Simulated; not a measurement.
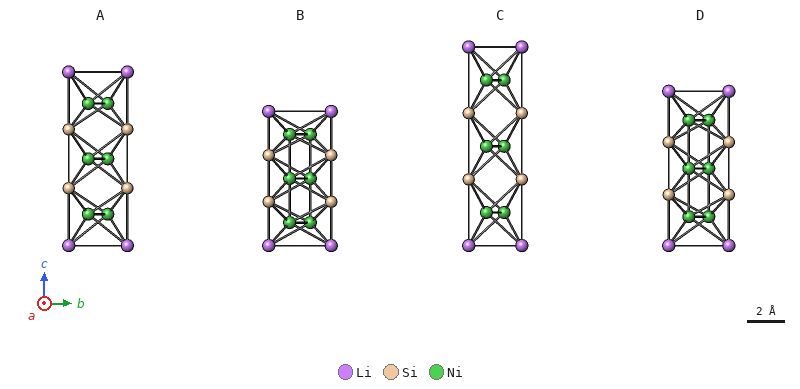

4 geometries from one relaxation of a crystal of LiSi2Ni6 (a generated structure, set up in P6/mmm) (coarse preliminary run), in shuffled order. Style: ball-and-stick. Shown: the cell of the calculation, along the a axis.

Method: DFT PBE, scalar-relativistic, plane waves, PAW. Settings: plane-wave cutoff 420 eV; k-point mesh 6 × 6 × 2; occupations gaussian; smearing width 0.1 eV; collinear spin; cell and atoms relaxed; force threshold 0.04 eV/Å; at most 70 steps.

> Order the frames from highest to lowest energy.

C, A, D, B. They are steps 0, 3, 5, 15, at +1056 meV per atom, +348 meV per atom, +148 meV per atom relative to the last. The largest moves relative to the cell, 0.049 Å, are those of Si atoms. Largest moves by element: Si 0.049 Å, Ni 0.035 Å. Li stays in place. The drawn cell changes as follows: a = b 3.378 → 3.980 Å (+17.8 %), c 10.946 → 7.395 Å (−32.4 %); the volume changes by −6.3 %. Near-neighbour distances that change, for instance: Li–Si 3.649 → 2.416 Å, Ni–Ni 3.649 → 2.430 Å, Ni–Ni 3.649 → 2.535 Å, Si–Si 3.649 → 2.563 Å. New bonds form, among them: Li–Si (3.65 → 2.42 Å), Ni–Ni (3.65 → 2.43 Å). The space group stays P6/mmm (No. 191). Over 13 accepted moves (15 points after the start) the energy falls by 1056 meV per atom. Largest force component: 0.93 eV/Å at the start, 0.0035 eV/Å at the end. The pressure goes from 35.61 to −0.25 GPa. The SCF was repeated twice at an unchanged geometry on a basis and grid sized afresh for the cell, which shifted the energy by 26.8 meV per atom at most. The program noted that the starting moments weren't kept. The run may lie on a higher electronic state than the lowest, so the end point isn't shown to be the ground-state structure. Cost: 5.2 min on 4 threads of Intel(R) Xeon(R) Processor @ 2.70GHz (shared host), peak memory 1.1 GiB.
